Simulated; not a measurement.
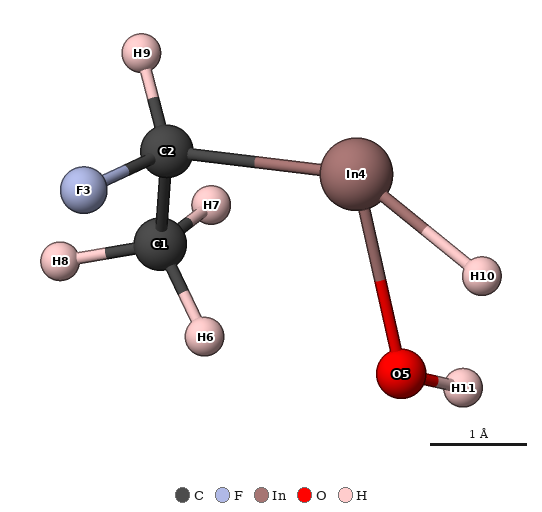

Fig. 1: The input geometry (ball-and-stick view, seen at a tilt; atoms are numbered from 1 in the order of the input). Sticks mark near contacts. Bond lengths as drawn: C–C 1.50 Å, C–F 1.40 Å, C–H 1.10 to 1.11 Å, C–In 2.24 Å, H–In 1.77 Å, H–O 0.97 Å and In–O 2.20 Å.

**Molecular dynamics of C₂H₆FInO (part 1 of 5)**

The run: molecular dynamics of C₂H₆FInO. Method and program: RKS r2SCAN/def2-SVP.

It belongs to a series of runs on one base structure; here: dynamics from the highest image of the converged band. Figures and captions count atoms from 1; the log counts them from 0 in places.

**Input file**
```yaml
crystal:
  periodic: [false, false, false]
  atoms:
    - { symbol: C, position_ang: [-0.529572, -0.188774, -1.212113] }
    - { symbol: C, position_ang: [0.899685, 0.163399, -0.902514] }
    - { symbol: F, position_ang: [1.090422, 1.543221, -1.052088] }
    - { symbol: In, position_ang: [1.219442, -0.087034, 1.297737] }
    - { symbol: O, position_ang: [-0.812393, 0.241825, 2.065123] }
    - { symbol: H, position_ang: [-1.217322, 0.176884, -0.426983] }
    - { symbol: H, position_ang: [-0.639689, -1.284184, -1.280407] }
    - { symbol: H, position_ang: [-0.834589, 0.248758, -2.179093] }
    - { symbol: H, position_ang: [1.627098, -0.352108, -1.55021] }
    - { symbol: H, position_ang: [0.571631, 0.031782, 2.936089] }
    - { symbol: H, position_ang: [-1.309513, -0.550871, 2.32506] }
basis:
  gaussian: { orbitals: def2-SVP }
hamiltonian:
  xc: r2scan
md:
  timestep: 0.5
  n_steps: 200
  ensemble: nve
  temperature: 100.0
  initial_velocities: maxwell_boltzmann
  seed: 6601
```

Machine: 2 threads of Intel Xeon @ 2.50GHz (Skylake/Cascade Lake), 16 GiB of memory available, shared host.

Run as:
```bash
dft run input.yaml --threads 2 --pin off --max-ram 3072MiB --backend cpu --events-out ev --progress --plain --runs-dir out
```

**The program's output**
```
Engine: dft, x86_64-unknown-linux-gnu
Functional definition: r2SCAN
  parameter k0 = 0.174
  parameter k1 = 0.065
  parameter a1 = 4.9479
  exchange = r2scan_x(k0 = k0, k1 = k1, a1 = a1)
  correlation = r2scan_c
1271 factors; their error is unknown
mean field evaluation 1: about -12086.9203 eV, gradient 7.6e1 eV
mean field evaluation 2: about -11947.9006 eV, gradient 1.9e2 eV
mean field evaluation 4: about -12099.1160 eV, gradient 1.9e1 eV
mean field evaluation 8: about -12100.3565 eV, gradient 5.4e-1 eV
mean field evaluation 16: about -12100.3144 eV, gradient 1.0e-3 eV
mean field -12100.31442293 eV, -444.6783531550 hartree, gradient 3.5e-5 eV, S^2 0.000000; 0 other end points of the search recorded, 0 dependent functions left out
the calculation of the forces begins
reference -12100.31443626 eV, -444.6783536448 hartree; 28, 28 occupied and 84, 84 virtual orbitals, 1271 factors
md step     0: t =     0.00 fs  T =   100.0 K  F+E_penalty+E_count = -12100.31442293 eV  E_kin = 0.116334 eV  conserved = -12100.19808893 eV  (32 SCF iters)
these checks for a lower state are left out or cut short: starts, cluster_reference, orbital_swaps, neighbouring_geometries, increment
1271 factors; their error is unknown
mean field -12100.31199016 eV, -444.6782637523 hartree, gradient 2.5e-5 eV, S^2 0.000000; 0 other end points of the search recorded, 0 dependent functions left out
the calculation of the forces begins
reference -12100.31200348 eV, -444.6782642419 hartree; 28, 28 occupied and 84, 84 virtual orbitals, 1271 factors
md step     1: t =     0.50 fs  T =    97.9 K  F+E_penalty+E_count = -12100.31199016 eV  E_kin = 0.113939 eV  conserved = -12100.19805070 eV  (35 SCF iters)
[... from here on the SCF iterations and repeated set-up lines of each step are left out, up to the last step ...]
md step     2: t =     1.00 fs  T =    92.3 K  F+E_penalty+E_count = -12100.30532024 eV  E_kin = 0.107375 eV  conserved = -12100.19794493 eV  (36 SCF iters)
md step     3: t =     1.50 fs  T =    84.5 K  F+E_penalty+E_count = -12100.29606082 eV  E_kin = 0.098251 eV  conserved = -12100.19780947 eV  (36 SCF iters)
md step     4: t =     2.00 fs  T =    76.2 K  F+E_penalty+E_count = -12100.28632170 eV  E_kin = 0.088628 eV  conserved = -12100.19769378 eV  (36 SCF iters)
md step     5: t =     2.50 fs  T =    69.0 K  F+E_penalty+E_count = -12100.27790422 eV  E_kin = 0.080266 eV  conserved = -12100.19763798 eV  (36 SCF iters)
md step     6: t =     3.00 fs  T =    63.6 K  F+E_penalty+E_count = -12100.27168937 eV  E_kin = 0.074038 eV  conserved = -12100.19765171 eV  (36 SCF iters)
md step     7: t =     3.50 fs  T =    60.0 K  F+E_penalty+E_count = -12100.26748705 eV  E_kin = 0.069776 eV  conserved = -12100.19771144 eV  (36 SCF iters)
md step     8: t =     4.00 fs  T =    57.3 K  F+E_penalty+E_count = -12100.26438884 eV  E_kin = 0.066613 eV  conserved = -12100.19777600 eV  (36 SCF iters)
md step     9: t =     4.50 fs  T =    54.7 K  F+E_penalty+E_count = -12100.26139707 eV  E_kin = 0.063589 eV  conserved = -12100.19780829 eV  (36 SCF iters)
md step    10: t =     5.00 fs  T =    51.8 K  F+E_penalty+E_count = -12100.25799759 eV  E_kin = 0.060206 eV  conserved = -12100.19779134 eV  (36 SCF iters)
md step    11: t =     5.50 fs  T =    48.7 K  F+E_penalty+E_count = -12100.25443290 eV  E_kin = 0.056702 eV  conserved = -12100.19773128 eV  (36 SCF iters)
md step    12: t =     6.00 fs  T =    46.4 K  F+E_penalty+E_count = -12100.25162233 eV  E_kin = 0.053973 eV  conserved = -12100.19764941 eV  (36 SCF iters)
md step    13: t =     6.50 fs  T =    45.8 K  F+E_penalty+E_count = -12100.25083443 eV  E_kin = 0.053262 eV  conserved = -12100.19757209 eV  (36 SCF iters)
md step    14: t =     7.00 fs  T =    47.9 K  F+E_penalty+E_count = -12100.25327570 eV  E_kin = 0.055754 eV  conserved = -12100.19752132 eV  (36 SCF iters)
md step    15: t =     7.50 fs  T =    53.5 K  F+E_penalty+E_count = -12100.25974631 eV  E_kin = 0.062239 eV  conserved = -12100.19750738 eV  (35 SCF iters)
md step    16: t =     8.00 fs  T =    62.7 K  F+E_penalty+E_count = -12100.27046751 eV  E_kin = 0.072939 eV  conserved = -12100.19752844 eV  (35 SCF iters)
md step    17: t =     8.50 fs  T =    75.3 K  F+E_penalty+E_count = -12100.28511255 eV  E_kin = 0.087542 eV  conserved = -12100.19757079 eV  (34 SCF iters)
md step    18: t =     9.00 fs  T =    90.6 K  F+E_penalty+E_count = -12100.30302085 eV  E_kin = 0.105406 eV  conserved = -12100.19761452 eV  (34 SCF iters)
md step    19: t =     9.50 fs  T =   108.2 K  F+E_penalty+E_count = -12100.32351028 eV  E_kin = 0.125870 eV  conserved = -12100.19764008 eV  (34 SCF iters)
md step    20: t =    10.00 fs  T =   127.7 K  F+E_penalty+E_count = -12100.34617879 eV  E_kin = 0.148544 eV  conserved = -12100.19763488 eV  (34 SCF iters)
md step    21: t =    10.50 fs  T =   149.1 K  F+E_penalty+E_count = -12100.37110535 eV  E_kin = 0.173512 eV  conserved = -12100.19759360 eV  (34 SCF iters)
md step    22: t =    11.00 fs  T =   173.1 K  F+E_penalty+E_count = -12100.39894123 eV  E_kin = 0.201428 eV  conserved = -12100.19751371 eV  (33 SCF iters)
md step    23: t =    11.50 fs  T =   200.8 K  F+E_penalty+E_count = -12100.43095661 eV  E_kin = 0.233567 eV  conserved = -12100.19738961 eV  (33 SCF iters)
md step    24: t =    12.00 fs  T =   233.7 K  F+E_penalty+E_count = -12100.46912001 eV  E_kin = 0.271905 eV  conserved = -12100.19721493 eV  (33 SCF iters)
md step    25: t =    12.50 fs  T =   274.4 K  F+E_penalty+E_count = -12100.51620166 eV  E_kin = 0.319213 eV  conserved = -12100.19698851 eV  (33 SCF iters)
md step    26: t =    13.00 fs  T =   325.8 K  F+E_penalty+E_count = -12100.57580045 eV  E_kin = 0.379073 eV  conserved = -12100.19672700 eV  (32 SCF iters)
md step    27: t =    13.50 fs  T =   391.7 K  F+E_penalty+E_count = -12100.65212285 eV  E_kin = 0.455644 eV  conserved = -12100.19647929 eV  (33 SCF iters)
md step    28: t =    14.00 fs  T =   475.3 K  F+E_penalty+E_count = -12100.74929819 eV  E_kin = 0.552939 eV  conserved = -12100.19635940 eV  (33 SCF iters)
md step    29: t =    14.50 fs  T =   578.7 K  F+E_penalty+E_count = -12100.86978636 eV  E_kin = 0.673173 eV  conserved = -12100.19661313 eV  (33 SCF iters)
md step    30: t =    15.00 fs  T =   699.0 K  F+E_penalty+E_count = -12101.01093809 eV  E_kin = 0.813193 eV  conserved = -12100.19774533 eV  (33 SCF iters)
md step    31: t =    15.50 fs  T =   823.1 K  F+E_penalty+E_count = -12101.15816249 eV  E_kin = 0.957580 eV  conserved = -12100.20058256 eV  (32 SCF iters)
md step    32: t =    16.00 fs  T =   918.6 K  F+E_penalty+E_count = -12101.27448505 eV  E_kin = 1.068649 eV  conserved = -12100.20583585 eV  (32 SCF iters)
md step    33: t =    16.50 fs  T =   930.6 K  F+E_penalty+E_count = -12101.29464691 eV  E_kin = 1.082603 eV  conserved = -12100.21204362 eV  (31 SCF iters)
md step    34: t =    17.00 fs  T =   809.9 K  F+E_penalty+E_count = -12101.15427547 eV  E_kin = 0.942197 eV  conserved = -12100.21207854 eV  (31 SCF iters)
md step    35: t =    17.50 fs  T =   597.6 K  F+E_penalty+E_count = -12100.89287702 eV  E_kin = 0.695219 eV  conserved = -12100.19765769 eV  (31 SCF iters)
md step    36: t =    18.00 fs  T =   479.9 K  F+E_penalty+E_count = -12100.74043648 eV  E_kin = 0.558298 eV  conserved = -12100.18213799 eV  (31 SCF iters)
md step    37: t =    18.50 fs  T =   617.1 K  F+E_penalty+E_count = -12100.90922837 eV  E_kin = 0.717953 eV  conserved = -12100.19127551 eV  (31 SCF iters)
md step    38: t =    19.00 fs  T =   914.4 K  F+E_penalty+E_count = -12101.27439387 eV  E_kin = 1.063802 eV  conserved = -12100.21059207 eV  (30 SCF iters)
md step    39: t =    19.50 fs  T =  1147.9 K  F+E_penalty+E_count = -12101.55178539 eV  E_kin = 1.335375 eV  conserved = -12100.21641051 eV  (31 SCF iters)
md step    40: t =    20.00 fs  T =  1212.8 K  F+E_penalty+E_count = -12101.62246137 eV  E_kin = 1.410892 eV  conserved = -12100.21156918 eV  (31 SCF iters)
md step    41: t =    20.50 fs  T =  1138.5 K  F+E_penalty+E_count = -12101.52956538 eV  E_kin = 1.324447 eV  conserved = -12100.20511857 eV  (32 SCF iters)
md step    42: t =    21.00 fs  T =   993.2 K  F+E_penalty+E_count = -12101.35608116 eV  E_kin = 1.155481 eV  conserved = -12100.20059971 eV  (32 SCF iters)
md step    43: t =    21.50 fs  T =   831.5 K  F+E_penalty+E_count = -12101.16535996 eV  E_kin = 0.967277 eV  conserved = -12100.19808325 eV  (32 SCF iters)
md step    44: t =    22.00 fs  T =   685.5 K  F+E_penalty+E_count = -12100.99428928 eV  E_kin = 0.797474 eV  conserved = -12100.19681479 eV  (31 SCF iters)
md step    45: t =    22.50 fs  T =   572.5 K  F+E_penalty+E_count = -12100.86214094 eV  E_kin = 0.665993 eV  conserved = -12100.19614830 eV  (32 SCF iters)
md step    46: t =    23.00 fs  T =   501.8 K  F+E_penalty+E_count = -12100.77941642 eV  E_kin = 0.583712 eV  conserved = -12100.19570462 eV  (33 SCF iters)
md step    47: t =    23.50 fs  T =   479.6 K  F+E_penalty+E_count = -12100.75327838 eV  E_kin = 0.557952 eV  conserved = -12100.19532620 eV  (33 SCF iters)
md step    48: t =    24.00 fs  T =   511.3 K  F+E_penalty+E_count = -12100.78981666 eV  E_kin = 0.594792 eV  conserved = -12100.19502417 eV  (33 SCF iters)
md step    49: t =    24.50 fs  T =   600.7 K  F+E_penalty+E_count = -12100.89380458 eV  E_kin = 0.698827 eV  conserved = -12100.19497800 eV  (33 SCF iters)
md step    50: t =    25.00 fs  T =   748.1 K  F+E_penalty+E_count = -12101.06595253 eV  E_kin = 0.870350 eV  conserved = -12100.19560238 eV  (31 SCF iters)
md step    51: t =    25.50 fs  T =   944.8 K  F+E_penalty+E_count = -12101.29678320 eV  E_kin = 1.099132 eV  conserved = -12100.19765154 eV  (31 SCF iters)
md step    52: t =    26.00 fs  T =  1163.5 K  F+E_penalty+E_count = -12101.55585573 eV  E_kin = 1.353591 eV  conserved = -12100.20226507 eV  (32 SCF iters)
md step    53: t =    26.50 fs  T =  1346.3 K  F+E_penalty+E_count = -12101.77664982 eV  E_kin = 1.566166 eV  conserved = -12100.21048385 eV  (31 SCF iters)
md step    54: t =    27.00 fs  T =  1398.5 K  F+E_penalty+E_count = -12101.84744658 eV  E_kin = 1.626941 eV  conserved = -12100.22050563 eV  (30 SCF iters)
md step    55: t =    27.50 fs  T =  1230.2 K  F+E_penalty+E_count = -12101.65249333 eV  E_kin = 1.431143 eV  conserved = -12100.22135000 eV  (30 SCF iters)
md step    56: t =    28.00 fs  T =   894.4 K  F+E_penalty+E_count = -12101.23847315 eV  E_kin = 1.040515 eV  conserved = -12100.19795861 eV  (31 SCF iters)
md step    57: t =    28.50 fs  T =   687.5 K  F+E_penalty+E_count = -12100.97402104 eV  E_kin = 0.799789 eV  conserved = -12100.17423232 eV  (30 SCF iters)
md step    58: t =    29.00 fs  T =   846.7 K  F+E_penalty+E_count = -12101.17786403 eV  E_kin = 0.985006 eV  conserved = -12100.19285782 eV  (31 SCF iters)
md step    59: t =    29.50 fs  T =  1189.5 K  F+E_penalty+E_count = -12101.60284325 eV  E_kin = 1.383789 eV  conserved = -12100.21905435 eV  (31 SCF iters)
md step    60: t =    30.00 fs  T =  1400.8 K  F+E_penalty+E_count = -12101.85083334 eV  E_kin = 1.629661 eV  conserved = -12100.22117275 eV  (31 SCF iters)
md step    61: t =    30.50 fs  T =  1392.2 K  F+E_penalty+E_count = -12101.83148224 eV  E_kin = 1.619622 eV  conserved = -12100.21186010 eV  (31 SCF iters)
md step    62: t =    31.00 fs  T =  1240.4 K  F+E_penalty+E_count = -12101.64653897 eV  E_kin = 1.442981 eV  conserved = -12100.20355817 eV  (31 SCF iters)
md step    63: t =    31.50 fs  T =  1039.3 K  F+E_penalty+E_count = -12101.40784100 eV  E_kin = 1.209065 eV  conserved = -12100.19877590 eV  (31 SCF iters)
md step    64: t =    32.00 fs  T =   849.6 K  F+E_penalty+E_count = -12101.18488324 eV  E_kin = 0.988409 eV  conserved = -12100.19647465 eV  (31 SCF iters)
md step    65: t =    32.50 fs  T =   702.5 K  F+E_penalty+E_count = -12101.01272075 eV  E_kin = 0.817283 eV  conserved = -12100.19543778 eV  (32 SCF iters)
md step    66: t =    33.00 fs  T =   612.8 K  F+E_penalty+E_count = -12100.90781593 eV  E_kin = 0.712878 eV  conserved = -12100.19493759 eV  (32 SCF iters)
md step    67: t =    33.50 fs  T =   587.7 K  F+E_penalty+E_count = -12100.87835582 eV  E_kin = 0.683688 eV  conserved = -12100.19466804 eV  (32 SCF iters)
md step    68: t =    34.00 fs  T =   631.0 K  F+E_penalty+E_count = -12100.92866369 eV  E_kin = 0.734032 eV  conserved = -12100.19463131 eV  (32 SCF iters)
md step    69: t =    34.50 fs  T =   742.7 K  F+E_penalty+E_count = -12101.05908300 eV  E_kin = 0.863988 eV  conserved = -12100.19509536 eV  (32 SCF iters)
md step    70: t =    35.00 fs  T =   915.7 K  F+E_penalty+E_count = -12101.26195388 eV  E_kin = 1.065325 eV  conserved = -12100.19662901 eV  (31 SCF iters)
md step    71: t =    35.50 fs  T =  1128.8 K  F+E_penalty+E_count = -12101.51332785 eV  E_kin = 1.313139 eV  conserved = -12100.20018895 eV  (31 SCF iters)
md step    72: t =    36.00 fs  T =  1334.8 K  F+E_penalty+E_count = -12101.75981938 eV  E_kin = 1.552816 eV  conserved = -12100.20700363 eV  (31 SCF iters)
md step    73: t =    36.50 fs  T =  1450.5 K  F+E_penalty+E_count = -12101.90452786 eV  E_kin = 1.687399 eV  conserved = -12100.21712910 eV  (31 SCF iters)
md step    74: t =    37.00 fs  T =  1369.6 K  F+E_penalty+E_count = -12101.81777545 eV  E_kin = 1.593338 eV  conserved = -12100.22443735 eV  (31 SCF iters)
md step    75: t =    37.50 fs  T =  1058.1 K  F+E_penalty+E_count = -12101.44340051 eV  E_kin = 1.230882 eV  conserved = -12100.21251819 eV  (31 SCF iters)
md step    76: t =    38.00 fs  T =   716.3 K  F+E_penalty+E_count = -12101.01459024 eV  E_kin = 0.833316 eV  conserved = -12100.18127454 eV  (31 SCF iters)
md step    77: t =    38.50 fs  T =   687.2 K  F+E_penalty+E_count = -12100.97857529 eV  E_kin = 0.799432 eV  conserved = -12100.17914364 eV  (31 SCF iters)
md step    78: t =    39.00 fs  T =   993.1 K  F+E_penalty+E_count = -12101.36476748 eV  E_kin = 1.155309 eV  conserved = -12100.20945861 eV  (31 SCF iters)
md step    79: t =    39.50 fs  T =  1307.2 K  F+E_penalty+E_count = -12101.74379069 eV  E_kin = 1.520677 eV  conserved = -12100.22311346 eV  (31 SCF iters)
md step    80: t =    40.00 fs  T =  1411.8 K  F+E_penalty+E_count = -12101.85951421 eV  E_kin = 1.642440 eV  conserved = -12100.21707428 eV  (31 SCF iters)
md step    81: t =    40.50 fs  T =  1323.6 K  F+E_penalty+E_count = -12101.74732561 eV  E_kin = 1.539781 eV  conserved = -12100.20754433 eV  (31 SCF iters)
md step    82: t =    41.00 fs  T =  1139.2 K  F+E_penalty+E_count = -12101.52622619 eV  E_kin = 1.325269 eV  conserved = -12100.20095741 eV  (31 SCF iters)
md step    83: t =    41.50 fs  T =   938.2 K  F+E_penalty+E_count = -12101.28884866 eV  E_kin = 1.091494 eV  conserved = -12100.19735443 eV  (32 SCF iters)
md step    84: t =    42.00 fs  T =   768.0 K  F+E_penalty+E_count = -12101.08896211 eV  E_kin = 0.893399 eV  conserved = -12100.19556342 eV  (31 SCF iters)
md step    85: t =    42.50 fs  T =   653.1 K  F+E_penalty+E_count = -12100.95449287 eV  E_kin = 0.759776 eV  conserved = -12100.19471678 eV  (31 SCF iters)
md step    86: t =    43.00 fs  T =   605.8 K  F+E_penalty+E_count = -12100.89915912 eV  E_kin = 0.704798 eV  conserved = -12100.19436084 eV  (31 SCF iters)
md step    87: t =    43.50 fs  T =   631.4 K  F+E_penalty+E_count = -12100.92884270 eV  E_kin = 0.734491 eV  conserved = -12100.19435152 eV  (32 SCF iters)
md step    88: t =    44.00 fs  T =   729.6 K  F+E_penalty+E_count = -12101.04358562 eV  E_kin = 0.848778 eV  conserved = -12100.19480809 eV  (31 SCF iters)
md step    89: t =    44.50 fs  T =   893.6 K  F+E_penalty+E_count = -12101.23576602 eV  E_kin = 1.039611 eV  conserved = -12100.19615457 eV  (31 SCF iters)
md step    90: t =    45.00 fs  T =  1104.3 K  F+E_penalty+E_count = -12101.48393208 eV  E_kin = 1.284702 eV  conserved = -12100.19922973 eV  (32 SCF iters)
md step    91: t =    45.50 fs  T =  1320.2 K  F+E_penalty+E_count = -12101.74116108 eV  E_kin = 1.535868 eV  conserved = -12100.20529266 eV  (31 SCF iters)
md step    92: t =    46.00 fs  T =  1465.3 K  F+E_penalty+E_count = -12101.91966815 eV  E_kin = 1.704628 eV  conserved = -12100.21504041 eV  (31 SCF iters)
md step    93: t =    46.50 fs  T =  1432.3 K  F+E_penalty+E_count = -12101.89053559 eV  E_kin = 1.666203 eV  conserved = -12100.22433266 eV  (31 SCF iters)
md step    94: t =    47.00 fs  T =  1156.1 K  F+E_penalty+E_count = -12101.56280633 eV  E_kin = 1.344938 eV  conserved = -12100.21786804 eV  (30 SCF iters)
md step    95: t =    47.50 fs  T =   783.6 K  F+E_penalty+E_count = -12101.09845298 eV  E_kin = 0.911557 eV  conserved = -12100.18689555 eV  (31 SCF iters)
md step    96: t =    48.00 fs  T =   672.4 K  F+E_penalty+E_count = -12100.95713551 eV  E_kin = 0.782272 eV  conserved = -12100.17486340 eV  (31 SCF iters)
md step    97: t =    48.50 fs  T =   941.6 K  F+E_penalty+E_count = -12101.29962996 eV  E_kin = 1.095356 eV  conserved = -12100.20427438 eV  (31 SCF iters)
md step    98: t =    49.00 fs  T =  1285.9 K  F+E_penalty+E_count = -12101.71962314 eV  E_kin = 1.495972 eV  conserved = -12100.22365069 eV  (31 SCF iters)
md step    99: t =    49.50 fs  T =  1431.1 K  F+E_penalty+E_count = -12101.88452823 eV  E_kin = 1.664856 eV  conserved = -12100.21967184 eV  (32 SCF iters)
md step   100: t =    50.00 fs  T =  1359.7 K  F+E_penalty+E_count = -12101.79136897 eV  E_kin = 1.581796 eV  conserved = -12100.20957267 eV  (31 SCF iters)
md step   101: t =    50.50 fs  T =  1168.8 K  F+E_penalty+E_count = -12101.56170032 eV  E_kin = 1.359655 eV  conserved = -12100.20204484 eV  (31 SCF iters)
md step   102: t =    51.00 fs  T =   947.8 K  F+E_penalty+E_count = -12101.30034138 eV  E_kin = 1.102595 eV  conserved = -12100.19774613 eV  (32 SCF iters)
md step   103: t =    51.50 fs  T =   752.8 K  F+E_penalty+E_count = -12101.07128377 eV  E_kin = 0.875775 eV  conserved = -12100.19550839 eV  (32 SCF iters)
md step   104: t =    52.00 fs  T =   614.6 K  F+E_penalty+E_count = -12100.90937755 eV  E_kin = 0.714974 eV  conserved = -12100.19440340 eV  (32 SCF iters)
md step   105: t =    52.50 fs  T =   548.9 K  F+E_penalty+E_count = -12100.83245348 eV  E_kin = 0.638509 eV  conserved = -12100.19394482 eV  (32 SCF iters)
md step   106: t =    53.00 fs  T =   562.3 K  F+E_penalty+E_count = -12100.84807798 eV  E_kin = 0.654115 eV  conserved = -12100.19396346 eV  (32 SCF iters)
md step   107: t =    53.50 fs  T =   654.5 K  F+E_penalty+E_count = -12100.95590835 eV  E_kin = 0.761371 eV  conserved = -12100.19453701 eV  (31 SCF iters)
md step   108: t =    54.00 fs  T =   817.1 K  F+E_penalty+E_count = -12101.14651898 eV  E_kin = 0.950512 eV  conserved = -12100.19600743 eV  (32 SCF iters)
md step   109: t =    54.50 fs  T =  1029.3 K  F+E_penalty+E_count = -12101.39649579 eV  E_kin = 1.197431 eV  conserved = -12100.19906493 eV  (31 SCF iters)
md step   110: t =    55.00 fs  T =  1250.1 K  F+E_penalty+E_count = -12101.65898612 eV  E_kin = 1.454237 eV  conserved = -12100.20474888 eV  (31 SCF iters)
md step   111: t =    55.50 fs  T =  1407.5 K  F+E_penalty+E_count = -12101.85111136 eV  E_kin = 1.637422 eV  conserved = -12100.21368891 eV  (31 SCF iters)
```

The r2SCAN/def2-SVP dynamics run behind this (11 atoms in its input) took 12 min of wall time on 2 threads of Intel Xeon Platinum 8259CL (Skylake/Cascade Lake). The machine was shared, so the time is rough. The program was a development build.
